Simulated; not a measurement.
Geometry relaxation of C6H10 (part 1 of 2)

C6H10 (cyclopentene, 4-methyl-), computed with HF/3-21G, RHF.

The geometry comes from this level: PBE0-D4/def2-TZVP. Figures and captions count atoms from 1; the log counts them from 0 in places.

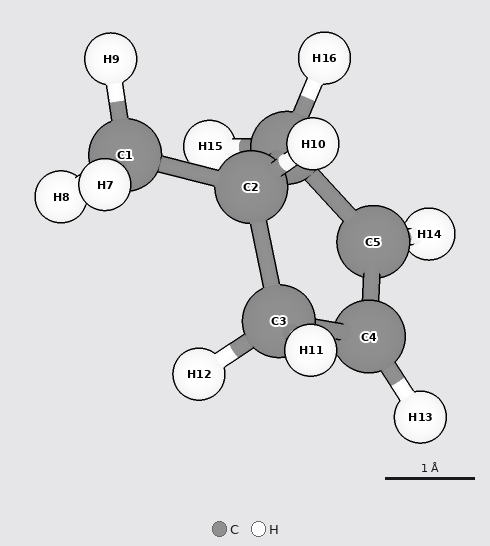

*The structure as given in the input (ball-and-stick view, seen at a tilt; atoms are numbered from 1 in the order of the input).*

Bond lengths as drawn: C–C 1.33 to 1.54 Å and C–H 1.08 to 1.10 Å.

## The input
```yaml
crystal:
  periodic: [false, false, false]
  atoms:
    - symbol: C
      position_ang: [-0.353250, -0.602090, 1.797590]
    - symbol: C
      position_ang: [0.222360, 0.136710, 0.606370]
    - symbol: C
      position_ang: [0.903560, -0.766630, -0.438180]
    - symbol: C
      position_ang: [0.656110, -0.047370, -1.730800]
    - symbol: C
      position_ang: [-0.276270, 0.889700, -1.600170]
    - symbol: C
      position_ang: [-0.806460, 0.952040, -0.198580]
    - symbol: H
      position_ang: [0.419980, -1.158550, 2.333980]
    - symbol: H
      position_ang: [-1.117170, -1.317470, 1.478020]
    - symbol: H
      position_ang: [-0.818730, 0.086610, 2.507700]
    - symbol: H
      position_ang: [0.981470, 0.842240, 0.963270]
    - symbol: H
      position_ang: [1.965030, -0.923220, -0.224410]
    - symbol: H
      position_ang: [0.442580, -1.764310, -0.461850]
    - symbol: H
      position_ang: [1.153400, -0.304480, -2.659100]
    - symbol: H
      position_ang: [-0.651700, 1.509830, -2.406160]
    - symbol: H
      position_ang: [-1.804500, 0.494160, -0.146990]
    - symbol: H
      position_ang: [-0.916430, 1.972840, 0.179310]
basis:
  gaussian:
    orbitals: 3-21G.json
relax:
  f_tol: 0.002
output: {orbitals: {seedname: orbitals}}
hamiltonian:
  xc: hf
```

Machine: 1 thread of Arm Neoverse V2, 24 GiB of memory available, shared host.

Launch command:
```bash
dft run job.yaml --threads 1 --pin off --max-ram 3480MiB --events-out events.jsonl --progress --plain --runs-dir runs
```

## Output
```
The last accepted step is kept in runs//last_step.txt (removed where the run ends without a failure and the disk answers)
Functional definition: HF
  name "HF"
  exchange = exact_x
  correlation = 0
1053 factors; integrals over basis functions are off by at most 4.4e-4 eV
mean field evaluation 1: about -6302.8748 eV, gradient 2.7e1 eV
mean field evaluation 2: about -6303.2822 eV, gradient 2.7e1 eV
mean field evaluation 4: about -6305.4095 eV, gradient 2.6e0 eV
mean field evaluation 8: about -6305.4276 eV, gradient 2.2e-4 eV
mean field -6305.42763155 eV, -231.7201914871 hartree, gradient 3.3e-5 eV, S^2 0.000000; 0 other end points of the search recorded, 0 dependent functions left out
the calculation of the forces begins
reference -6305.42763155 eV, -231.7201914871 hartree; 23, 23 occupied and 51, 51 virtual orbitals, 1053 factors
relax step   1: F+E_penalty+E_count = -6305.42763155 eV  Δ(F+E_penalty+E_count) = +0.000e0 eV  max|allowed force component| = 1.151e0 eV/Å  Δτ_max = 0.0000 Å  (32 SCF iters, accepted)
these checks for a lower state are left out or cut short: starts, cluster_reference, orbital_swaps, neighbouring_geometries, increment
1053 factors; integrals over basis functions are off by at most 4.5e-4 eV
mean field evaluation 16: about -6305.4763 eV, gradient 5.0e-3 eV
mean field -6305.47627560 eV, -231.7219791230 hartree, gradient 6.4e-5 eV, S^2 0.000000; 0 other end points of the search recorded, 0 dependent functions left out
the calculation of the forces begins
reference -6305.47627560 eV, -231.7219791230 hartree; 23, 23 occupied and 51, 51 virtual orbitals, 1053 factors
relax step   2: F+E_penalty+E_count = -6305.47627560 eV  Δ(F+E_penalty+E_count) = -4.864e-2 eV  max|allowed force component| = 4.577e-1 eV/Å  Δτ_max = 0.0156 Å  (30 SCF iters, accepted)
these checks for a lower state are left out or cut short: starts, cluster_reference, orbital_swaps, neighbouring_geometries, increment
1053 factors; integrals over basis functions are off by at most 4.6e-4 eV
mean field -6305.48425048 eV, -231.7222721944 hartree, gradient 6.4e-5 eV, S^2 0.000000; 0 other end points of the search recorded, 0 dependent functions left out
the calculation of the forces begins
reference -6305.48425048 eV, -231.7222721944 hartree; 23, 23 occupied and 51, 51 virtual orbitals, 1053 factors
relax step   3: F+E_penalty+E_count = -6305.48425048 eV  Δ(F+E_penalty+E_count) = -7.975e-3 eV  max|allowed force component| = 6.636e-2 eV/Å  Δτ_max = 0.0113 Å  (31 SCF iters, accepted)
these checks for a lower state are left out or cut short: starts, cluster_reference, orbital_swaps, neighbouring_geometries, increment
1053 factors; integrals over basis functions are off by at most 4.6e-4 eV
mean field evaluation 32: about -6305.4846 eV, gradient 6.4e-5 eV
mean field -6305.48464284 eV, -231.7222866134 hartree, gradient 6.4e-5 eV, S^2 0.000000; 0 other end points of the search recorded, 0 dependent functions left out
the calculation of the forces begins
reference -6305.48464284 eV, -231.7222866134 hartree; 23, 23 occupied and 51, 51 virtual orbitals, 1053 factors
relax step   4: F+E_penalty+E_count = -6305.48464284 eV  Δ(F+E_penalty+E_count) = -3.924e-4 eV  max|allowed force component| = 2.823e-2 eV/Å  Δτ_max = 0.0071 Å  (31 SCF iters, accepted)
these checks for a lower state are left out or cut short: starts, cluster_reference, orbital_swaps, neighbouring_geometries, increment
1053 factors; integrals over basis functions are off by at most 4.6e-4 eV
mean field -6305.48481143 eV, -231.7222928090 hartree, gradient 6.5e-5 eV, S^2 0.000000; 0 other end points of the search recorded, 0 dependent functions left out
the calculation of the forces begins
reference -6305.48481143 eV, -231.7222928090 hartree; 23, 23 occupied and 51, 51 virtual orbitals, 1053 factors
relax step   5: F+E_penalty+E_count = -6305.48481143 eV  Δ(F+E_penalty+E_count) = -1.686e-4 eV  max|allowed force component| = 2.300e-2 eV/Å  Δτ_max = 0.0096 Å  (32 SCF iters, accepted)
these checks for a lower state are left out or cut short: starts, cluster_reference, orbital_swaps, neighbouring_geometries, increment
1053 factors; integrals over basis functions are off by at most 4.6e-4 eV
mean field -6305.48497693 eV, -231.7222988909 hartree, gradient 6.5e-5 eV, S^2 0.000000; 0 other end points of the search recorded, 0 dependent functions left out
the calculation of the forces begins
reference -6305.48497693 eV, -231.7222988909 hartree; 23, 23 occupied and 51, 51 virtual orbitals, 1053 factors
relax step   6: F+E_penalty+E_count = -6305.48497693 eV  Δ(F+E_penalty+E_count) = -1.655e-4 eV  max|allowed force component| = 1.899e-2 eV/Å  Δτ_max = 0.0097 Å  (32 SCF iters, accepted)
these checks for a lower state are left out or cut short: starts, cluster_reference, orbital_swaps, neighbouring_geometries, increment
1053 factors; integrals over basis functions are off by at most 4.6e-4 eV
mean field -6305.48503539 eV, -231.7223010395 hartree, gradient 6.5e-5 eV, S^2 0.000000; 0 other end points of the search recorded, 0 dependent functions left out
the calculation of the forces begins
reference -6305.48503539 eV, -231.7223010395 hartree; 23, 23 occupied and 51, 51 virtual orbitals, 1053 factors
relax step   7: F+E_penalty+E_count = -6305.48503539 eV  Δ(F+E_penalty+E_count) = -5.846e-5 eV  max|allowed force component| = 7.268e-3 eV/Å  Δτ_max = 0.0088 Å  (32 SCF iters, accepted)
these checks for a lower state are left out or cut short: starts, cluster_reference, orbital_swaps, neighbouring_geometries, increment
1053 factors; integrals over basis functions are off by at most 4.6e-4 eV
mean field -6305.48504596 eV, -231.7223014279 hartree, gradient 6.5e-5 eV, S^2 0.000000; 0 other end points of the search recorded, 0 dependent functions left out
the calculation of the forces begins
reference -6305.48504596 eV, -231.7223014279 hartree; 23, 23 occupied and 51, 51 virtual orbitals, 1053 factors
relax step   8: F+E_penalty+E_count = -6305.48504596 eV  Δ(F+E_penalty+E_count) = -1.057e-5 eV  max|allowed force component| = 2.872e-3 eV/Å  Δτ_max = 0.0029 Å  (33 SCF iters, accepted)
these checks for a lower state are left out or cut short: starts, cluster_reference, orbital_swaps, neighbouring_geometries, increment
1053 factors; integrals over basis functions are off by at most 4.6e-4 eV
mean field evaluation 64: about -6305.4850 eV, gradient 1.1e-3 eV
mean field -6305.48504759 eV, -231.7223014876 hartree, gradient 6.5e-5 eV, S^2 0.000000; 0 other end points of the search recorded, 0 dependent functions left out
the calculation of the forces begins
reference -6305.48504759 eV, -231.7223014876 hartree; 23, 23 occupied and 51, 51 virtual orbitals, 1053 factors
relax step   9: F+E_penalty+E_count = -6305.48504759 eV  Δ(F+E_penalty+E_count) = -1.625e-6 eV  max|allowed force component| = 1.775e-3 eV/Å  Δτ_max = 0.0005 Å  (31 SCF iters, accepted)
```

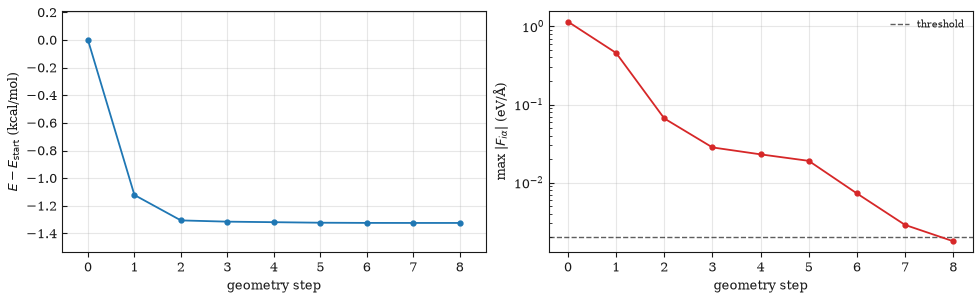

*Progress of the relaxation, step by step (the first geometry is step 0 here and step 1 in the log).*

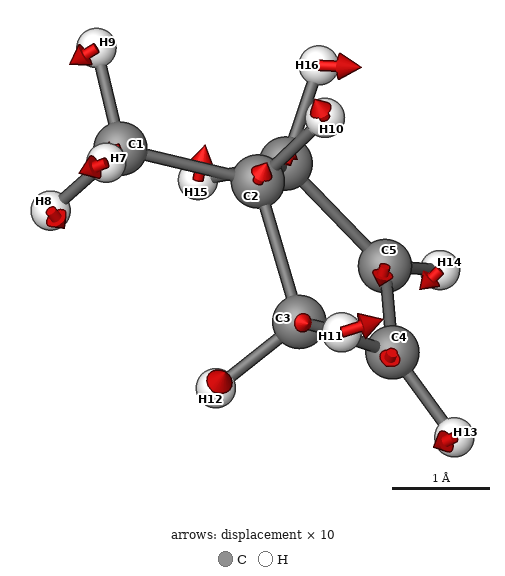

*The starting structure with the displacements as red arrows, magnified 10 times (ball-and-stick view, seen at a tilt). The two geometries are laid on each other by the best rigid fit.*

Over 8 geometry steps the energy falls by 1.32 kcal/mol. The largest force component goes from 1.2 to 0.0018 eV/Å. The largest moves after the best rigid fit, 0.046 Å, are those of H11 and H16. By element the largest moves are H 0.046 Å, C 0.028 Å. Among the contacts that change: C3–C4 1.500 → 1.522 Å, C2–C3 1.540 → 1.561 Å, C1–C2 1.515 → 1.533 Å, C4–H13 1.084 → 1.071 Å. (Atoms are counted from 1 in the order of the input.)

```
1053 factors; integrals over basis functions are off by at most 4.6e-4 eV
mean field -6305.48504759 eV, -231.7223014876 hartree, gradient 6.5e-5 eV, S^2 0.000000; 1 other end points of the search recorded, 0 dependent functions left out
the calculation of the forces begins
reference -6305.48504759 eV, -231.7223014876 hartree; 23, 23 occupied and 51, 51 virtual orbitals, 1053 factors
Total energy: -6305.48504759 eV, -231.7223014876 hartree
Atom 0 at    -0.368883    -0.618300     1.802337 Å, force    -0.000150    -0.000162     0.000075 eV/Å
Atom 1 at     0.239343     0.151154     0.623849 Å, force     0.000251     0.000187     0.000444 eV/Å
Atom 2 at     0.924189    -0.769132    -0.434777 Å, force     0.000293    -0.000174    -0.000925 eV/Å
Atom 3 at     0.638373    -0.055304    -1.747749 Å, force     0.000860    -0.001775     0.000995 eV/Å
Atom 4 at    -0.286738     0.874441    -1.618127 Å, force    -0.000954     0.001331     0.001571 eV/Å
Atom 5 at    -0.808129     0.971998    -0.192023 Å, force    -0.000617     0.000096    -0.000950 eV/Å
Atom 6 at     0.392667    -1.179199     2.334410 Å, force     0.000014     0.000048    -0.000040 eV/Å
Atom 7 at    -1.120148    -1.316353     1.447918 Å, force     0.000087     0.000089    -0.000004 eV/Å
Atom 8 at    -0.839696     0.059427     2.507098 Å, force     0.000044     0.000019    -0.000044 eV/Å
Atom 9 at     0.987206     0.843867     0.992269 Å, force    -0.000194    -0.000193    -0.000174 eV/Å
Atom 10 at     1.984243    -0.884858    -0.241771 Å, force    -0.000231     0.000045     0.000159 eV/Å
Atom 11 at     0.473522    -1.758406    -0.437452 Å, force     0.000142     0.000271     0.000159 eV/Å
Atom 12 at     1.126994    -0.319489    -2.663776 Å, force    -0.000730     0.001046    -0.000633 eV/Å
Atom 13 at    -0.667656     1.484226    -2.412302 Å, force     0.000842    -0.000723    -0.000889 eV/Å
Atom 14 at    -1.794813     0.521472    -0.119562 Å, force     0.000239     0.000146     0.000206 eV/Å
Atom 15 at    -0.880495     1.994467     0.159659 Å, force     0.000104    -0.000251     0.000049 eV/Å
Dipole moment:    -0.002985    -0.007006     0.028961 e Å
```

Run time: the run behind this (16 atoms in its input) needed 11 s (wall time) on one thread of Arm Neoverse V2. The machine was shared with other jobs. The program was a development build.
